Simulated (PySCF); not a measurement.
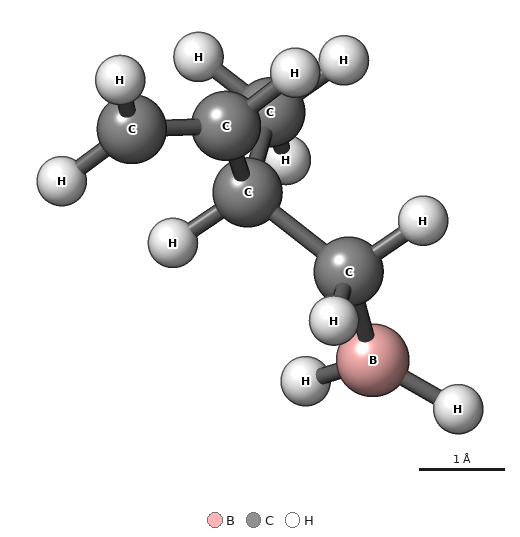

*The structure (ball-and-stick view, seen at a tilt).*

Bond lengths as drawn: B–C 1.57 Å, B–H 1.17 Å, C–C 1.32 to 1.54 Å and C–H 1.08 to 1.10 Å.

Run report: C$_{5}$H$_{11}$B, NMR shielding calculation

System: C$_{5}$H$_{11}$B, SMILES BC[C@H](C)C=C.
Method: GIAO BP86/pcSseg-0 NMR shielding, non-relativistic, gas phase (PySCF 2.14.0).

The run did not end well. The geometry comes from this level: GFN2-xTB.

### Input
```
{"job": {"kind": "nmr", "xc": "BP86", "basis": "pcSseg-0", "pop": true, "scf": {"diis": false, "max_cycle": 57}}, "charge": 0, "multiplicity": 1}
B      2.454044    -0.217992    -0.344794
C      1.100532    -0.510285     0.387664
C     -0.173928     0.097187    -0.222479
C     -0.146835     1.621132    -0.091907
C     -1.386300    -0.449205     0.469860
C     -2.344342    -1.137901    -0.120894
H      2.478676     0.206513    -1.434006
H      3.459911    -0.471189     0.195733
H      0.993107    -1.603150     0.388687
H      1.146737    -0.238763     1.446427
H     -0.220500    -0.165088    -1.284083
H     -1.038658     2.057974    -0.536365
H      0.729309     2.024314    -0.594036
H     -0.107505     1.913434     0.955852
H     -1.438206    -0.244943     1.532646
H     -3.196210    -1.516675     0.418948
H     -2.316830    -1.353332    -1.177163
```

The first line tells a small driver script what to run in PySCF; the rest is the geometry in Å.

Run as:
```bash
OMP_NUM_THREADS=1 python <driver script> task.json out
```

### The program's output
```
final grid: 126344 points
cycle   1  E = -221.4048565474  dE =  1.647e-01  |g| = 4.800e-01  |ddm| = 3.820e+00
cycle   2  E = -221.3596996120  dE =  4.516e-02  |g| = 6.363e-01  |ddm| = 1.392e+00
cycle   3  E = -221.2513557816  dE =  1.083e-01  |g| = 9.256e-01  |ddm| = 1.826e+00
cycle   4  E = -220.9771388673  dE =  2.742e-01  |g| = 1.306e+00  |ddm| = 2.824e+00
cycle   5  E = -220.2683445007  dE =  7.088e-01  |g| = 2.160e+00  |ddm| = 4.203e+00
cycle   6  E = -213.3424255351  dE =  6.926e+00  |g| = 4.414e+00  |ddm| = 1.581e+01
cycle   7  E = -185.4001651915  dE =  2.794e+01  |g| = 8.437e+00  |ddm| = 2.709e+01
cycle   8  E = -143.6205405300  dE =  4.178e+01  |g| = 5.993e+00  |ddm| = 6.071e+01
cycle   9  E = -162.0334352092  dE = -1.841e+01  |g| = 7.848e+00  |ddm| = 8.857e+01
cycle  10  E = -136.1672709735  dE =  2.587e+01  |g| = 5.231e+00  |ddm| = 1.391e+02
cycle  11  E = -116.1586846627  dE =  2.001e+01  |g| = 8.114e+00  |ddm| = 1.345e+02
cycle  12  E = -104.6603705397  dE =  1.150e+01  |g| = 5.749e+00  |ddm| = 1.513e+02
cycle  13  E = -120.8426525625  dE = -1.618e+01  |g| = 7.608e+00  |ddm| = 1.458e+02
cycle  14  E = -70.6357128295  dE =  5.021e+01  |g| = 6.027e+00  |ddm| = 2.489e+02
cycle  15  E = -72.3238674412  dE = -1.688e+00  |g| = 7.605e+00  |ddm| = 2.507e+02
cycle  16  E = -73.2674722293  dE = -9.436e-01  |g| = 7.062e+00  |ddm| = 2.646e+02
cycle  17  E = -69.9036139287  dE =  3.364e+00  |g| = 7.289e+00  |ddm| = 2.639e+02
cycle  18  E = -75.2463708691  dE = -5.343e+00  |g| = 7.000e+00  |ddm| = 2.573e+02
cycle  19  E = -69.4878838150  dE =  5.758e+00  |g| = 7.230e+00  |ddm| = 2.576e+02
cycle  20  E = -75.6382710166  dE = -6.150e+00  |g| = 6.943e+00  |ddm| = 2.568e+02
cycle  21  E = -69.4109708476  dE =  6.227e+00  |g| = 7.224e+00  |ddm| = 2.569e+02
cycle  22  E = -75.7127732397  dE = -6.302e+00  |g| = 6.930e+00  |ddm| = 2.568e+02
cycle  23  E = -69.3959760069  dE =  6.317e+00  |g| = 7.222e+00  |ddm| = 2.568e+02
cycle  24  E = -75.7270821221  dE = -6.331e+00  |g| = 6.927e+00  |ddm| = 2.568e+02
cycle  25  E = -69.3930709368  dE =  6.334e+00  |g| = 7.222e+00  |ddm| = 2.568e+02
cycle  26  E = -75.7298391441  dE = -6.337e+00  |g| = 6.927e+00  |ddm| = 2.568e+02
cycle  27  E = -69.3925098379  dE =  6.337e+00  |g| = 7.222e+00  |ddm| = 2.568e+02
cycle  28  E = -75.7303706922  dE = -6.338e+00  |g| = 6.927e+00  |ddm| = 2.568e+02
cycle  29  E = -69.3924015789  dE =  6.338e+00  |g| = 7.222e+00  |ddm| = 2.568e+02
cycle  30  E = -75.7304731978  dE = -6.338e+00  |g| = 6.927e+00  |ddm| = 2.568e+02
cycle  31  E = -69.3923806975  dE =  6.338e+00  |g| = 7.222e+00  |ddm| = 2.568e+02
cycle  32  E = -75.7304929668  dE = -6.338e+00  |g| = 6.927e+00  |ddm| = 2.568e+02
cycle  33  E = -69.3923766701  dE =  6.338e+00  |g| = 7.222e+00  |ddm| = 2.568e+02
cycle  34  E = -75.7304967794  dE = -6.338e+00  |g| = 6.927e+00  |ddm| = 2.568e+02
cycle  35  E = -69.3923758934  dE =  6.338e+00  |g| = 7.222e+00  |ddm| = 2.568e+02
cycle  36  E = -75.7304975147  dE = -6.338e+00  |g| = 6.927e+00  |ddm| = 2.568e+02
cycle  37  E = -69.3923757436  dE =  6.338e+00  |g| = 7.222e+00  |ddm| = 2.568e+02
cycle  38  E = -75.7304976566  dE = -6.338e+00  |g| = 6.927e+00  |ddm| = 2.568e+02
cycle  39  E = -69.3923757147  dE =  6.338e+00  |g| = 7.222e+00  |ddm| = 2.568e+02
cycle  40  E = -75.7304976839  dE = -6.338e+00  |g| = 6.927e+00  |ddm| = 2.568e+02
cycle  41  E = -69.3923757091  dE =  6.338e+00  |g| = 7.222e+00  |ddm| = 2.568e+02
cycle  42  E = -75.7304976892  dE = -6.338e+00  |g| = 6.927e+00  |ddm| = 2.568e+02
cycle  43  E = -69.3923757080  dE =  6.338e+00  |g| = 7.222e+00  |ddm| = 2.568e+02
cycle  44  E = -75.7304976902  dE = -6.338e+00  |g| = 6.927e+00  |ddm| = 2.568e+02
cycle  45  E = -69.3923757078  dE =  6.338e+00  |g| = 7.222e+00  |ddm| = 2.568e+02
cycle  46  E = -75.7304976904  dE = -6.338e+00  |g| = 6.927e+00  |ddm| = 2.568e+02
cycle  47  E = -69.3923757078  dE =  6.338e+00  |g| = 7.222e+00  |ddm| = 2.568e+02
cycle  48  E = -75.7304976904  dE = -6.338e+00  |g| = 6.927e+00  |ddm| = 2.568e+02
cycle  49  E = -69.3923757078  dE =  6.338e+00  |g| = 7.222e+00  |ddm| = 2.568e+02
cycle  50  E = -75.7304976904  dE = -6.338e+00  |g| = 6.927e+00  |ddm| = 2.568e+02
cycle  51  E = -69.3923757078  dE =  6.338e+00  |g| = 7.222e+00  |ddm| = 2.568e+02
cycle  52  E = -75.7304976904  dE = -6.338e+00  |g| = 6.927e+00  |ddm| = 2.568e+02
cycle  53  E = -69.3923757078  dE =  6.338e+00  |g| = 7.222e+00  |ddm| = 2.568e+02
cycle  54  E = -75.7304976904  dE = -6.338e+00  |g| = 6.927e+00  |ddm| = 2.568e+02
cycle  55  E = -69.3923757078  dE =  6.338e+00  |g| = 7.222e+00  |ddm| = 2.568e+02
cycle  56  E = -75.7304976904  dE = -6.338e+00  |g| = 6.927e+00  |ddm| = 2.568e+02
cycle  57  E = -69.3923757078  dE =  6.338e+00  |g| = 7.222e+00  |ddm| = 2.568e+02
SCF not converged, last energy = -69.3923757078
```

### What the run reported

- outcome: not converged
- total energy: −69.392376 hartree
- HOMO: −65.61 eV
- LUMO: −65.01 eV
- dipole moment: 319.12 D
- hardware: 1 CPU thread, shared host
- wall time: 26 s
- peak memory: 0.47 GiB

### Diagnosis

Some settings of this run were drawn to be unusual or wrong. The run did not converge. At least one of its steps failed, so the values that rest on that step are not results.

Hardware used: one thread of Arm Neoverse V1. The machine was shared with other jobs.
